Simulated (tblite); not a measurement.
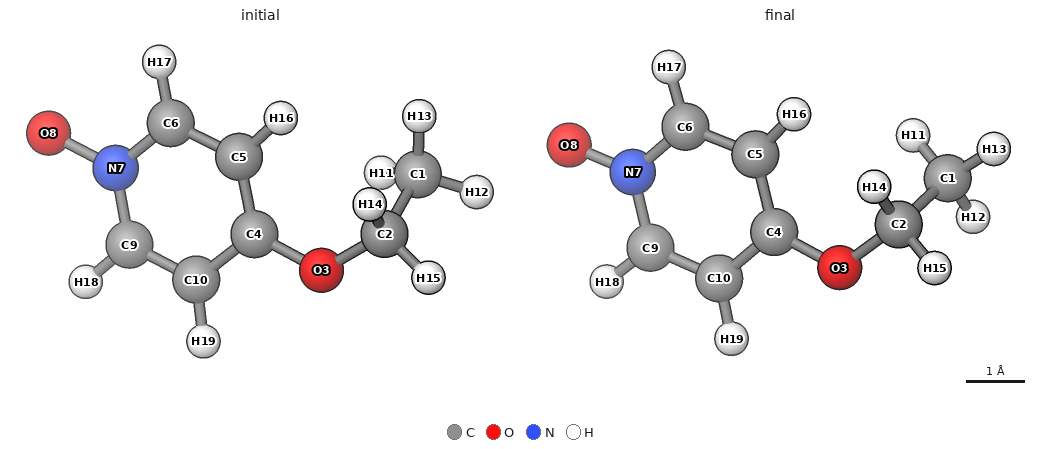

The structure of C₇H₉NO₂ before (left) and after (right) a relaxation, at one scale.

The picture is a ball-and-stick view, seen from a free direction.

Level of theory: tblite, GFN2-xTB geometry optimisation, gas phase. 

> Summarise the run.

The atom that moves furthest after the best rigid fit is H13 (1.10 Å). By element the largest moves are H 1.10 Å, O 0.21 Å, C 0.19 Å, N 0.09 Å. Near-neighbour distances that change, for instance: N7–O8 1.372 → 1.258 Å, C1–H13 1.131 → 1.087 Å, O3–C4 1.387 → 1.353 Å, C1–C2 1.500 → 1.525 Å. Among the angles between lasting bonds that change: C10–C9–H18 116.9° → 122.8°, C2–O3–C4 125.8° → 119.9°, O3–C2–H15 110.0° → 104.2°. Groups turn about C1–C2 by about 55°. Over 97 geometry steps the energy falls by 69.5 kJ/mol.

Time and hardware: the GFN2-xTB geometry optimisation behind this (19 atoms in its input) took 1.3 s (wall time) on one thread of Arm Neoverse N1, with a peak memory of 0.18 GiB. The host was shared with other jobs.
